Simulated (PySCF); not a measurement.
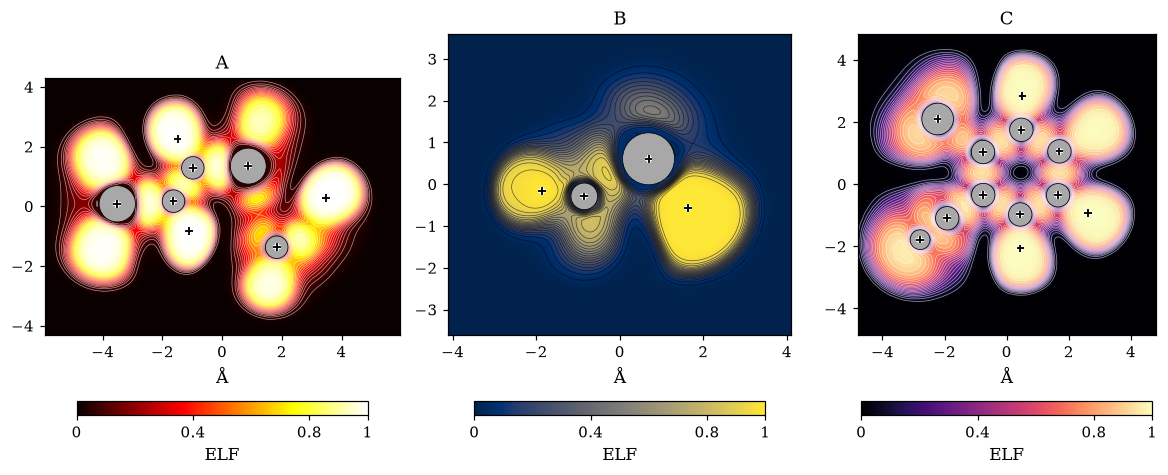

The ELF of 3 systems, each on a plane through atoms (crosses mark nuclei in the plane; grey discs cover the cores).

Level of theory: PBE0/pcSseg-1, SCF density, gas phase, non-relativistic (PySCF 2.14.0).

System 1: C₇H₄ClN, the plane of atoms C4, C3 and C8. Geometry: GFN2-xTB, MD frame at 250 fs, 400 K.

```xyz
13

N     2.8650    1.4131    0.3735
C     1.9047    0.8577    0.2935
C     0.6530    0.2684    0.2694
C    -0.4385    1.0295    0.4701
C    -1.7323    0.6234    0.2709
C    -1.9759   -0.7125   -0.1300
C    -0.8587   -1.5565   -0.2947
C     0.4659   -1.0673   -0.0495
Cl    1.7613   -2.2610   -0.4611
H    -0.2894    2.1031    0.6403
H    -2.6010    1.3128    0.3898
H    -3.0156   -1.0523   -0.4317
H    -1.0445   -2.5753   -0.6453
```

System 2: C₅H₁₂Si₂ (SMILES [SiH3]/C=C/[SiH2]C1CC1), the plane of atoms Si1, C2 and H11. Geometry: GFN2-xTB, MD frame at 250 fs, 200 K.

```xyz
19

Si    2.8494    1.1447    1.4837
C     1.3940    0.2238    0.7209
C     0.7771   -0.7575    1.3534
Si   -0.6047   -1.6902    0.5265
C    -1.7505   -0.4163   -0.3119
C    -1.4685   -0.1339   -1.7375
C    -2.6183   -0.9678   -1.3513
H     4.2462    0.6824    1.0781
H     2.8792    0.7542    2.8789
H     2.7257    2.5964    1.2663
H     0.9390    0.7304   -0.1680
H     1.2301   -1.2391    2.2137
H    -0.3131   -2.5693   -0.5667
H    -1.3057   -2.4354    1.5964
H    -1.9840    0.5008    0.2943
H    -0.5426   -0.5932   -2.1582
H    -1.6151    0.8761   -2.0390
H    -2.6724   -2.0920   -1.3312
H    -3.5845   -0.5574   -1.5416
```

System 3: H₅NSi (SMILES N[SiH3]), the plane of atoms N1, Si2 and H5. Geometry: GFN2-xTB, MD frame at 250 fs, 600 K.

```xyz
7

N     0.0536   -0.5229    1.0887
Si   -1.5876   -0.4602    0.3989
H     0.5538   -0.7866    1.9477
H     0.5600    0.2534    0.6137
H    -1.2105   -0.3182   -1.0549
H    -2.3580   -1.7221    0.4838
H    -2.3043    0.8738    0.5119
```

Q: Match each panel to its system.

A: Panel A is system 2, C₅H₁₂Si₂: the plane holds Si, C and H. C–C (1.32 Å): the ELF peaks at about 0.90 between the atoms: a multiple bond. Panel B is system 3, H₅NSi: the plane holds N, Si and H. Si–N (1.78 Å): the ELF peaks at about 0.90 between the atoms (a polar covalent bond). Panel C is system 1, C₇H₄ClN: the plane holds N, C, Cl and H. C–N (1.11 Å): the ELF peaks at about 0.85 between the atoms: a short, multiple covalent bond.

Time and hardware: 3 timed runs behind this (PBE0/pcSseg-1 NMR shielding; inputs of 7 to 19 atoms) needed 9.3 to 97 s of wall time each, on one thread of AMD EPYC. The hosts were shared with other jobs.
